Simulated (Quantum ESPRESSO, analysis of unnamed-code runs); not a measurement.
# Vibrations at B_C-B_C in C (Fd-3m) from displaced atoms (Quantum ESPRESSO)

Aim: the highest vibrational modes at B_C-B_C in C (Fd-3m), charge 0, from forces under small displacements. Model: a cell of 64 host atoms with 2 B put on sites of the host.

Main program and level: Quantum ESPRESSO 7.5; Quantum ESPRESSO plane-wave DFT, LDA, GBRV 1.5 LDA potentials; relaxation and finite-displacement force constants of a defect supercell.

**1. The starting structure**

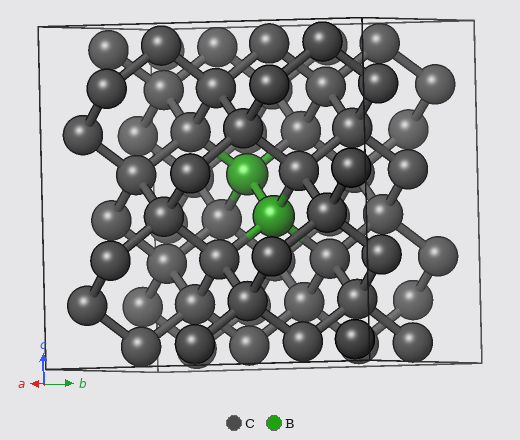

The starting structure, seen slightly off an axis (carbon dark grey, boron green). Bonds to atoms that aren't drawn are left out.

The cell holds 64 atoms: 62 C and 2 B. Its edges and angles: a = 7.064 Å, b = 7.064 Å, c = 7.064 Å, α = 90.0°, β = 90.0°, γ = 90.0°. It derives from C. Nearest the centre at fractional (0.438, 0.438, 0.562): B57 at 0.77 Å, B16 at 0.77 Å, C61 at 1.92 Å, C12 at 1.92 Å, C27 at 1.93 Å, C42 at 1.93 Å, C38 at 1.93 Å, C23 at 1.95 Å.

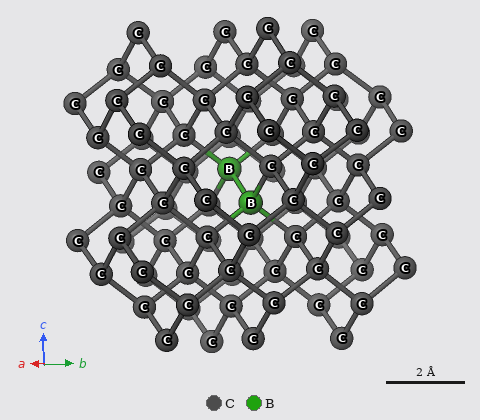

The atoms within 5 Å of the centre.

The host's cell was relaxed beforehand at this level; the supercell's shortest repeat is 7.1 Å, and it is sampled at the zone centre.

**2. Relaxation**

Harmonic modes want a structure without forces; the start is slightly displaced and has no symmetry.

pw.in

```
&CONTROL
  calculation = 'relax'
  prefix = 'pwscf'
  outdir = './tmp'
  pseudo_dir = './pseudo'
  tprnfor = .true.
  disk_io = 'low'
  nstep = 90
  forc_conv_thr = 0.00047
  etot_conv_thr = 0.0001
/
&SYSTEM
  ibrav = 0
  nat = 64
  ntyp = 2
  ecutwfc = 45
  ecutrho = 360
  nbnd = 135
  occupations = 'smearing'
  smearing = 'fd'
  degauss = 0.00073499
  nosym = .true.
/
&ELECTRONS
  conv_thr = 6d-08
  electron_maxstep = 100
  mixing_beta = 0.5
/
&IONS
  ion_dynamics = 'bfgs'
/
ATOMIC_SPECIES
C     12.0110 c_lda_v1.2.uspp.F.UPF
B     10.8100 b_lda_v1.4.uspp.F.UPF
CELL_PARAMETERS angstrom
   7.0641525173    0.0000000000    0.0000000000
   0.0000000000    7.0641525173    0.0000000000
   0.0000000000    0.0000000000    7.0641525173
ATOMIC_POSITIONS crystal
C      0.0000026121    0.0006343554   -0.0005821035
C     -0.0018910800    0.2490345534    0.2478943407
C      0.2501277087    0.0028458090    0.2489548502
C      0.2486824855    0.2510401291    0.0007578128
C      0.1252238363    0.1230242470    0.1249378868
C      0.1264764047    0.3721456989    0.3740283001
C      0.3709629494    0.1222617995    0.3710892654
C      0.3745008082    0.3723087080    0.1255760019
C      0.0003328448   -0.0003969286    0.4946559201
C     -0.0011438589    0.2498970132    0.7502406000
C      0.2467509144   -0.0010144599    0.7479222156
C      0.2482825175    0.2522527089    0.4982852833
C      0.1249309435    0.1268779108    0.6237607846
C      0.1247628124    0.3752345592    0.8751354340
C      0.3723987202    0.1251616759    0.8778853215
B      0.3717147977    0.3768248106    0.6252534360
C     -0.0013620963    0.5042476784    0.0016185800
C     -0.0025465664    0.7501582275    0.2512245409
C      0.2495991406    0.5014500896    0.2498587573
C      0.2514168314    0.7530545545   -0.0014346992
C      0.1254313439    0.6240162141    0.1252702414
C      0.1224791147    0.8737699127    0.3745833981
C      0.3769084325    0.6274317609    0.3721896251
C      0.3733126588    0.8763736328    0.1207693019
C     -0.0009834935    0.4997934212    0.5026691418
C      0.0014638781    0.7493051960    0.7492173671
C      0.2494687358    0.5032350577    0.7490911331
C      0.2493551660    0.7507486866    0.4997435564
C      0.1245810873    0.6226343932    0.6249755353
C      0.1240581010    0.8774761522    0.8763867661
C      0.3749487335    0.6264192382    0.8742783220
C      0.3772340819    0.8749885346    0.6262387523
C      0.4972589212    0.0007361394   -0.0035847275
C      0.4956781887    0.2493534747    0.2480890965
C      0.7503483492    0.0047665094    0.2482339215
C      0.7486751201    0.2504361541    0.0010468629
C      0.6246254199    0.1245627282    0.1264916077
C      0.6261039703    0.3728050959    0.3748318666
C      0.8750749280    0.1227609106    0.3755517416
C      0.8731782178    0.3770640835    0.1254092761
C      0.5001896331   -0.0012549878    0.4997481443
C      0.4957579916    0.2475975728    0.7507704529
C      0.7454802072    0.0017976860    0.7462923440
C      0.7516068562    0.2482046742    0.5016541073
C      0.6252780614    0.1217366894    0.6276524387
C      0.6280613166    0.3748602701    0.8744183670
C      0.8746605390    0.1229293645    0.8773327358
C      0.8738472249    0.3748913024    0.6233155168
C      0.4986705983    0.4972868823    0.0026692572
C      0.4996728109    0.7520510350    0.2500282934
C      0.7485255057    0.4993063175    0.2488104071
C      0.7500169003    0.7492031595   -0.0006368529
C      0.6220727387    0.6232867458    0.1285122208
C      0.6235747054    0.8727617405    0.3757162777
C      0.8779881975    0.6219125292    0.3745572253
C      0.8736579015    0.8712606566    0.1265605411
B      0.4999502193    0.5001516994    0.4984025441
C      0.5009656873    0.7488548576    0.7496965598
C      0.7476467224    0.4974177311    0.7528358643
C      0.7489232154    0.7506193532    0.4999282495
C      0.6240632736    0.6239213972    0.6263379155
C      0.6243590152    0.8746784250    0.8750471852
C      0.8774981942    0.6264449949    0.8758124122
C      0.8738033142    0.8720655318    0.6270162290
K_POINTS gamma
```

On the command line:

```
$ OMP_NUM_THREADS=1 mpirun -n 4 pw.x -in pw.in > pw.out
```

Output:

```text
[shortened: banners, details of potentials and solvers, and blank lines are left out]
     gamma-point specific algorithms are used
     bravais-lattice index     =            0
     lattice parameter (alat)  =      13.3493  a.u.
     unit-cell volume          =    2378.9034 (a.u.)^3
     number of atoms/cell      =           64
     number of atomic types    =            2
     number of electrons       =       254.00
     number of Kohn-Sham states=          135
     kinetic-energy cutoff     =      45.0000  Ry
     charge density cutoff     =     360.0000  Ry
     scf convergence threshold =      6.0E-08
     mixing beta               =       0.5000
     number of iterations used =            8  plain     mixing
     energy convergence thresh.=      1.0E-04
     force convergence thresh. =      4.7E-04
     Exchange-correlation=  SLA  PZ   NOGX NOGC
                           (   1   1   0   0   0   0   0)
     nstep                     =           90
     crystal axes: (cart. coord. in units of alat)
               a(1) = (   1.000000   0.000000   0.000000 )
               a(2) = (   0.000000   1.000000   0.000000 )
               a(3) = (   0.000000   0.000000   1.000000 )
     PseudoPot. # 1 for C  read from file:
     c_lda_v1.2.uspp.F.UPF
     Pseudo is Ultrasoft + core correction, Zval =  4.0
     PseudoPot. # 2 for B  read from file:
     b_lda_v1.4.uspp.F.UPF
     Pseudo is Ultrasoft + core correction, Zval =  3.0
     atomic species   valence    mass     pseudopotential
     C                 4.00    12.01100     C ( 1.00)
     B                 3.00    10.81000     B ( 1.00)
     No symmetry found
     site n.     atom                  positions (alat units)
         1        C      tau(   1) = (   0.0000026   0.0006344  -0.0005821  )
         2        C      tau(   2) = (  -0.0018911   0.2490346   0.2478943  )
         3        C      tau(   3) = (   0.2501277   0.0028458   0.2489549  )
         4        C      tau(   4) = (   0.2486825   0.2510401   0.0007578  )
[...]
number of k points=     1  Fermi-Dirac smearing, width (Ry)=  0.0007
                       cart. coord. in units 2pi/alat
        k(    1) = (   0.0000000   0.0000000   0.0000000), wk =   2.0000000
     Dense  grid:   137277 G-vectors     FFT dimensions: (  81,  81,  81)
     Smooth grid:    48617 G-vectors     FFT dimensions: (  60,  60,  60)
     starting charge     253.9974, renormalised to     254.0000
     Self-consistent Calculation
     iteration #  1     ecut=    45.00 Ry     beta= 0.50
     total energy              =    -726.64099730 Ry
     estimated scf accuracy    <       4.97332100 Ry
     iteration #  2     ecut=    45.00 Ry     beta= 0.50
     total energy              =    -726.47993494 Ry
     estimated scf accuracy    <       1.78399374 Ry
     iteration #  3     ecut=    45.00 Ry     beta= 0.50
     total energy              =    -726.79105125 Ry
     estimated scf accuracy    <       0.88049069 Ry
[...]
estimated scf accuracy    <       0.00000018 Ry
[... 43 further cycles ...]
     iteration #  5     ecut=    45.00 Ry     beta= 0.50
     total energy              =    -727.01410208 Ry
     estimated scf accuracy    <       0.00000001 Ry
     iteration #  6     ecut=    45.00 Ry     beta= 0.50
     total energy              =    -727.01410208 Ry
     estimated scf accuracy    <          2.5E-09 Ry
     iteration #  7     ecut=    45.00 Ry     beta= 0.50
     End of self-consistent calculation
          k = 0.0000 0.0000 0.0000 (  6075 PWs)   bands (ev):
    -8.1006  -5.8816  -5.8815  -5.8221  -5.8216  -5.7747  -5.3769  -3.6469
    -3.6468  -3.6406  -3.6348  -3.6346  -3.6235  -3.5917  -3.5912  -3.4558
    -3.4556  -3.2422  -2.8590  -2.1077  -2.1075  -1.9528  -1.1715  -0.1101
    -0.0535  -0.0533  -0.0002   0.7508   0.7515   0.7840   0.7844   0.7946
[...]
the Fermi energy is    14.3735 ev
!    total energy              =    -727.01410208 Ry
     estimated scf accuracy    <          2.2E-10 Ry
     smearing contrib. (-TS)   =       0.00000000 Ry
     internal energy E=F+TS    =    -727.01410208 Ry
     The total energy is F=E-TS. E is the sum of the following terms:
     one-electron contribution =     258.63893077 Ry
     hartree contribution      =      62.21049959 Ry
     xc contribution           =    -235.73939918 Ry
     ewald contribution        =    -812.12413325 Ry
     convergence has been achieved in   7 iterations
     Forces acting on atoms (cartesian axes, Ry/au):
     atom    1 type  1   force =     0.00015531   -0.00003008    0.00003227
     atom    2 type  1   force =     0.00017916   -0.00008129    0.00010036
     atom    3 type  1   force =     0.00026310   -0.00013051    0.00043808
     atom    4 type  1   force =     0.00017228   -0.00014013    0.00019364
[...]
Total force =     0.003381     Total SCF correction =     0.000036
     Energy error            =      3.0E-05 Ry
     Gradient error          =      9.1E-04 Ry/Bohr
     number of scf cycles    =   7
     number of bfgs steps    =   6
     energy             old  =    -727.0140721401 Ry
     energy             new  =    -727.0141020797 Ry
     CASE: energy            _new < energy            _old
     new trust radius        =       0.0022800604 bohr
     new conv_thr            =       0.0000000006 Ry
ATOMIC_POSITIONS (crystal)
C               -0.0002414529        0.0002886626       -0.0005943289
C               -0.0010673056        0.2501088673        0.2486620871
C                0.2495575824       -0.0005272778        0.2486242523
C                0.2497991835        0.2503397301       -0.0007569915
[...]
Self-consistent Calculation
     iteration #  1     ecut=    45.00 Ry     beta= 0.50
     total energy              =    -727.01411013 Ry
     estimated scf accuracy    <       0.00000976 Ry
     iteration #  2     ecut=    45.00 Ry     beta= 0.50
     total energy              =    -727.01411122 Ry
     estimated scf accuracy    <       0.00001160 Ry
     iteration #  3     ecut=    45.00 Ry     beta= 0.50
     total energy              =    -727.01411327 Ry
     estimated scf accuracy    <       0.00000031 Ry
[...]
estimated scf accuracy    <       0.00000004 Ry
     iteration #  5     ecut=    45.00 Ry     beta= 0.50
     total energy              =    -727.01411325 Ry
     estimated scf accuracy    <          4.6E-09 Ry
     iteration #  6     ecut=    45.00 Ry     beta= 0.50
     total energy              =    -727.01411325 Ry
     estimated scf accuracy    <          8.2E-10 Ry
     iteration #  7     ecut=    45.00 Ry     beta= 0.50
     End of self-consistent calculation
          k = 0.0000 0.0000 0.0000 (  6075 PWs)   bands (ev):
    -8.1003  -5.8815  -5.8811  -5.8218  -5.8215  -5.7746  -5.3771  -3.6467
    -3.6465  -3.6403  -3.6347  -3.6344  -3.6234  -3.5915  -3.5912  -3.4560
    -3.4559  -3.2422  -2.8591  -2.1077  -2.1077  -1.9529  -1.1721  -0.1098
    -0.0534  -0.0533  -0.0007   0.7513   0.7514   0.7842   0.7844   0.7951
[...]
the Fermi energy is    14.3735 ev
!    total energy              =    -727.01411325 Ry
     estimated scf accuracy    <          1.1E-10 Ry
     smearing contrib. (-TS)   =       0.00000000 Ry
     internal energy E=F+TS    =    -727.01411325 Ry
     The total energy is F=E-TS. E is the sum of the following terms:
     one-electron contribution =     258.66684018 Ry
     hartree contribution      =      62.19611263 Ry
     xc contribution           =    -235.73872514 Ry
     ewald contribution        =    -812.13834093 Ry
     convergence has been achieved in   7 iterations
     Forces acting on atoms (cartesian axes, Ry/au):
     atom    1 type  1   force =    -0.00005350    0.00001406   -0.00015780
     atom    2 type  1   force =    -0.00011800    0.00002744    0.00000967
     atom    3 type  1   force =     0.00025594   -0.00006389    0.00024261
     atom    4 type  1   force =     0.00008284   -0.00002523    0.00010371
[...]
Total force =     0.001562     Total SCF correction =     0.000033
     Energy error            =      1.1E-05 Ry
     Gradient error          =      3.8E-04 Ry/Bohr
     bfgs converged in   8 scf cycles and   7 bfgs steps
     (criteria: energy <  1.0E-04 Ry, force <  4.7E-04 Ry/Bohr)
     End of BFGS Geometry Optimization
     Final energy             =    -727.0141132529 Ry
Begin final coordinates
ATOMIC_POSITIONS (crystal)
C               -0.0002414529        0.0002886626       -0.0005943289
C               -0.0010673056        0.2501088673        0.2486620871
C                0.2495575824       -0.0005272778        0.2486242523
C                0.2497991835        0.2503397301       -0.0007569915
[...]
End final coordinates
   JOB DONE.
```

Run time: 54 s. Hardware: 4 MPI ranks of Arm Neoverse V1, shared host; peak memory 0.51 GiB.

The steps of the relaxation:

| step | energy less that of the first step (eV) |
| --- | --- |
| 0 | 0.0000 |
| 1 | -1.4585 |
| 2 | -1.6971 |
| 3 | -1.7256 |
| 4 | -1.7328 |
| 5 | -1.7342 |
| 6 | -1.7346 |
| 7 | -1.7347 |

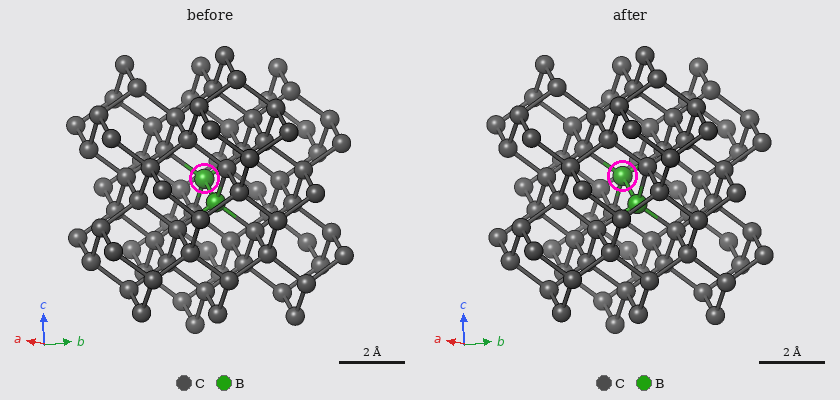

Before and after: the atoms that start within 5 Å of the centre. B16, which moves most, is ringed if it is among them.

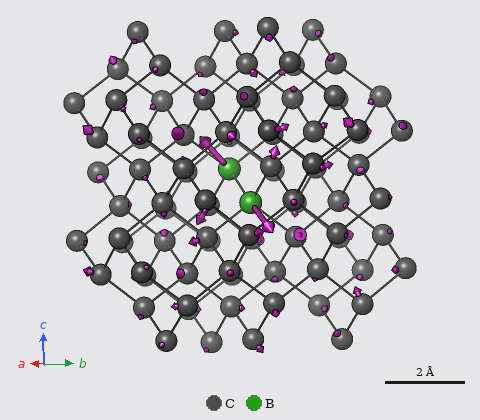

Displacements in the relaxation near the centre, exaggerated; the longest in the cell stands for 0.16 Å.

The atoms that moved most (Å):

| atom | dx | dy | dz | length |
| --- | --- | --- | --- | --- |
| B16 | -0.073 | -0.106 | 0.089 | 0.156 |
| B57 | 0.087 | 0.089 | -0.081 | 0.149 |
| C42 | 0.075 | 0.005 | 0.004 | 0.076 |
| C23 | -0.069 | -0.008 | 0.008 | 0.070 |
| C12 | -0.004 | -0.028 | -0.039 | 0.048 |
| C43 | 0.035 | -0.017 | 0.023 | 0.046 |
| C61 | 0.013 | 0.017 | 0.040 | 0.045 |
| C38 | -0.002 | -0.036 | -0.010 | 0.038 |

From the first step to the last the energy fell by 1.735 eV, and the largest move was 0.16 Å (B16).

**3. Displaced atoms**

Forces at +u and −u give one row of force constants by a central difference; the threshold is tighter, since small differences of forces are read.

8 atoms, those nearest to the centre (C12, B16, C23, C27, C38, C42, B57 and C61) are moved by ±0.015 Å along x, y and z, one at a time: 48 runs. The first:

pw.in

```
&CONTROL
  calculation = 'scf'
  prefix = 'pwscf'
  outdir = './tmp'
  pseudo_dir = './pseudo'
  tprnfor = .true.
  disk_io = 'low'
/
&SYSTEM
  ibrav = 0
  nat = 64
  ntyp = 2
  ecutwfc = 45
  ecutrho = 360
  nbnd = 135
  occupations = 'smearing'
  smearing = 'fd'
  degauss = 0.00073499
  nosym = .true.
/
&ELECTRONS
  conv_thr = 1d-09
  electron_maxstep = 100
  mixing_beta = 0.5
  startingpot = 'file'
  startingwfc = 'file'
/
ATOMIC_SPECIES
C     12.0110 c_lda_v1.2.uspp.F.UPF
B     10.8100 b_lda_v1.4.uspp.F.UPF
CELL_PARAMETERS angstrom
   7.0641525173    0.0000000000    0.0000000000
   0.0000000000    7.0641525173    0.0000000000
   0.0000000000    0.0000000000    7.0641525173
ATOMIC_POSITIONS crystal
C     -0.0002414529    0.0002886626   -0.0005943289
C     -0.0010673056    0.2501088673    0.2486620871
[... 9 atom lines left out ...]
C      0.2498960206    0.2482940531    0.4927278670
[... 3 atom lines left out ...]
B      0.3613835356    0.3618761189    0.6378005283
[... 21 atom lines left out ...]
C      0.6258260296    0.3676582082    0.3733528123
[... 3 atom lines left out ...]
C      0.5064325029    0.2482750911    0.7513902384
[... 14 atom lines left out ...]
B      0.5122494584    0.5127648616    0.4869020589
[... 3 atom lines left out ...]
C      0.6258377896    0.6263188127    0.6319973567
[... 2 atom lines left out ...]
C      0.8739625374    0.8744580171    0.6259679690
K_POINTS gamma
```

Output:

```text
[shortened: banners, details of potentials and solvers, and blank lines are left out]
[banner, memory and clock lines left out]
     gamma-point specific algorithms are used
     bravais-lattice index     =            0
     lattice parameter (alat)  =      13.3493  a.u.
     unit-cell volume          =    2378.9034 (a.u.)^3
     number of atoms/cell      =           64
     number of atomic types    =            2
     number of electrons       =       254.00
     number of Kohn-Sham states=          135
     kinetic-energy cutoff     =      45.0000  Ry
     charge density cutoff     =     360.0000  Ry
     scf convergence threshold =      1.0E-09
     mixing beta               =       0.5000
     number of iterations used =            8  plain     mixing
     Exchange-correlation=  SLA  PZ   NOGX NOGC
                           (   1   1   0   0   0   0   0)
     crystal axes: (cart. coord. in units of alat)
               a(1) = (   1.000000   0.000000   0.000000 )
[...]
The initial density is read from file :
     ./tmp/pwscf.save/charge-density
     Self-consistent Calculation
     iteration #  1     ecut=    45.00 Ry     beta= 0.50
     total energy              =    -727.01120230 Ry
     estimated scf accuracy    <       0.00835125 Ry
     iteration #  2     ecut=    45.00 Ry     beta= 0.50
[...]
total energy              =    -727.01375555 Ry
     estimated scf accuracy    <          1.4E-09 Ry
     iteration # 10     ecut=    45.00 Ry     beta= 0.50
[...]
k = 0.0000 0.0000 0.0000 (  6075 PWs)   bands (ev):
    -8.0997  -5.8816  -5.8799  -5.8221  -5.8200  -5.7729  -5.3778  -3.6465
[...]
the Fermi energy is    14.3681 ev
!    total energy              =    -727.01375562 Ry
     estimated scf accuracy    <          2.6E-10 Ry
[...]
convergence has been achieved in  10 iterations
     Forces acting on atoms (cartesian axes, Ry/au):
     atom    1 type  1   force =    -0.00003055   -0.00006715   -0.00018487
[...]
Total force =     0.028730     Total SCF correction =     0.000037
```

Run time: 8.4 s. Hardware: 4 MPI ranks; peak memory 0.39 GiB.

Force on B57 when it is itself moved (eV/Å):

| move | Fx | Fy | Fz |
| --- | --- | --- | --- |
| −x | 0.5314 | -0.1337 | 0.1335 |
| +x | -0.5444 | 0.1088 | -0.1090 |
| −y | -0.1311 | 0.5289 | 0.1334 |
| +y | 0.1114 | -0.5470 | -0.1089 |
| −z | 0.1114 | 0.1087 | 0.5469 |
| +z | -0.1311 | -0.1336 | -0.5290 |

The 48 runs took 6.5 min together.

**4. The modes**

The force constants among the moved atoms are symmetrised, corrected on the diagonal by the sum over all atoms, weighted by the masses and diagonalised.

Frequencies (cm⁻¹): 606, 698, 699, 706, 708, 708, 866, 866, 892, 892, 930, 968, 983, 989, 1066, 1066, 1068, 1068, 1111, 1114, 1272, 1272, 1329, 1329.

The highest, neighbours within 1.3 cm⁻¹ together:

| mode (cm⁻¹) | modes | mostly on | share |
| --- | --- | --- | --- |
| 1329 | 2 | 2 B atoms | 0.52 |
| 1272 | 2 | 6 C atoms | 0.51 |
| 1114 | 1 | 6 C atoms | 0.98 |
| 1111 | 1 | 6 C atoms | 0.97 |
| 1068 | 2 | 6 C atoms | 1.00 |
| 1066 | 2 | 6 C atoms | 1.00 |
| 989 | 1 | 6 C atoms | 1.00 |
| 983 | 1 | 6 C atoms | 1.00 |

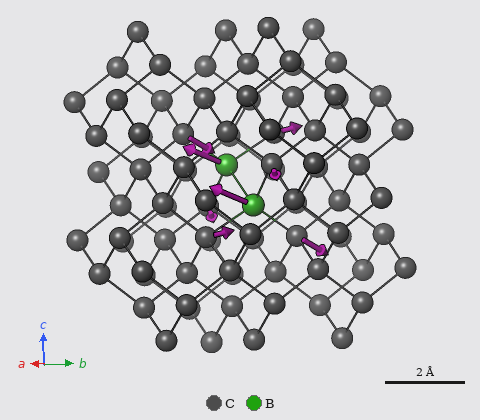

Displacements in the mode at 1329 cm⁻¹; arrows are exaggerated.

**5. What came out**

```
atoms displaced      : 8
highest modes        : 1329 (2 modes), 1272 (2 modes), 1114, 1111 cm⁻¹
highest mode lies on : 2 B atoms, share 0.52
```

In words: The highest mode lies at 1329 cm⁻¹, with a share of 0.52 on 2 B atoms. In the relaxed cell the nearest neighbours of B57 are C23 at 1.53 Å, C38 at 1.53 Å and C61 at 1.53 Å. The host's spectrum isn't part of this session; modes inside it are discrete here only because the other atoms are held. The runs told in this session's steps took 7.4 min of wall time together, on 4 MPI ranks. Limits: harmonic modes at zero temperature, one cell at the zone centre, and LDA's own bond lengths, which move frequencies by a few per cent; hydrogen in a bridge or a short hydrogen bond is strongly anharmonic, and modes on the outer displaced atoms depend on the cut.

[Logs are printed without paths, hosts, clocks, repeated set-up lines and the standing remarks that a program may print on its own settings, such as how far it seeks lower states.]

[Hosts, paths, dates, database ids (printed as entryN), source tags and the programs' standing remarks are cut or masked in the printed files.]
